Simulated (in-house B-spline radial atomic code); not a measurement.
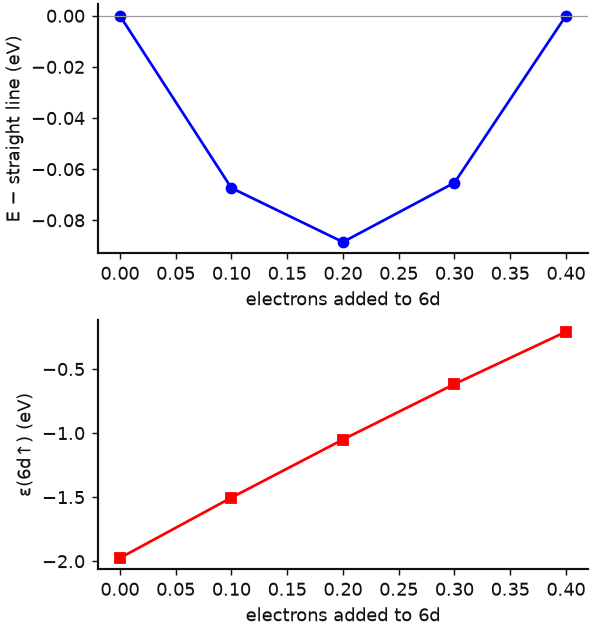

The calculation used an in-house B-spline radial code at this level: scalar-relativistic (spin-free one-electron X2C) B3LYP, spin-polarised, spherical fractional occupations, Fermi nucleus, basis-set limit. The occupation of the 6d shell is varied from Ac ([Rn] 6d1 7s2 (high spin)) to Ac with charge -0.4 ([Rn] 6d1.4 7s2 (6d: 1.4 up, 0 down)), with spherical fractional occupations. The plot shows the total energy less the straight line between the end points, and the eigenvalue of 6d↑.

Q: Describe the curve.

A: The curve is convex (below the straight line), with the largest deviation among the points computed, −0.09 eV, at 0.2. The eigenvalue, which is the slope of the energy (Janak's theorem), moves from −1.98 eV at 0 to −0.209 eV at 0.4. Convexity is the mark of the delocalisation error, which puts fractional charges too low; for p, d and f shells the spherical spreading of the fraction adds to it. One end point is itself fractional, so the deviation from the line between whole numbers would be larger. Exact exchange at spherical fractional occupations leaves self-interaction in partly filled shells, which adds to the curvature.

Time and hardware: 5 timed runs behind this took 0.43 to 0.97 s of wall time each (median 0.44 s), on one thread (processor not recorded).
